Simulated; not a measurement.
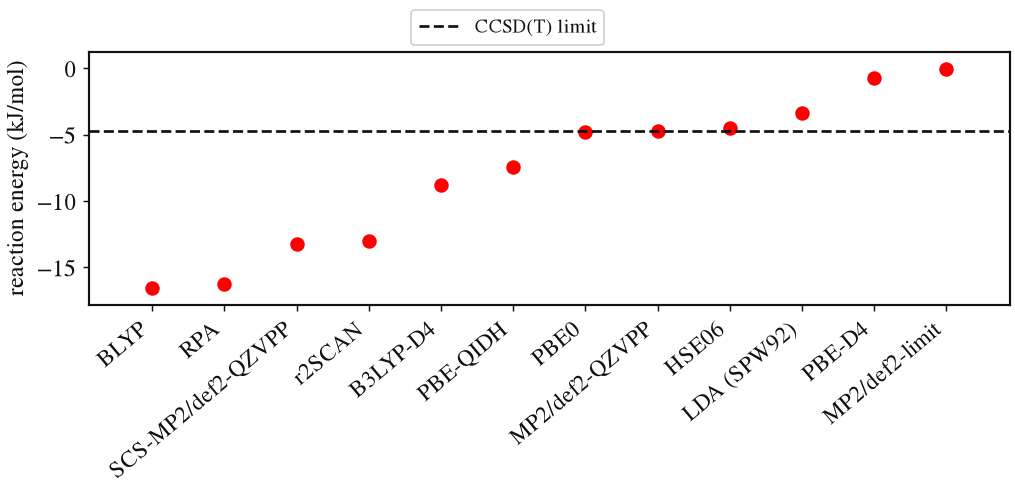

Electronic reaction energy of GeH₂SeF₂ ([F][GeH]([F])[SeH]) + HF (F) → GeHF₃ ([F][GeH]([F])[F]) + H₂Se ([SeH2]) (SMILES in brackets) at several levels (functionals in def2-TZVPP unless a basis is named), isolated molecules at PBE0-D4 triple-zeta geometries, minima by their frequencies, no zero-point or thermal terms. The line is frozen-core CCSD(T) at the basis limit (MP2 extrapolated from triple and quadruple zeta, plus CCSD(T) less MP2 in a smaller set). RPA and PBE-QIDH hold a correlation term that converges slowly with the basis, so part of the distance to the limit is basis error. No dispersion term is added to BLYP, r2SCAN, PBE-QIDH, PBE0 and HSE06. The distance of SCS-MP2/def2-QZVPP and MP2/def2-QZVPP to the limit includes basis error. The limit lies 8.7 kJ/mol from CCSD(T)/def2-TZVPP, so the line itself is uncertain by a part of that.

What do zero-point energy and temperature add?

Answer. Zero-point change −3.8 kJ/mol; at 298.15 K and 1 bar the CCSD(T) limit plus thermal terms gives an enthalpy of reaction of −11.0 and a free energy of −9.1 kJ/mol (harmonic PBE0-D4 modes, ideal gas).

What range do the values span, the line included?

Answer. From −16.5 kJ/mol (BLYP) to −0.1 kJ/mol (MP2/def2-limit).

Known limits of this run: no scalar relativity up to krypton; outer-core shells are correlated without core-valence functions, which makes the correlated values less sure.
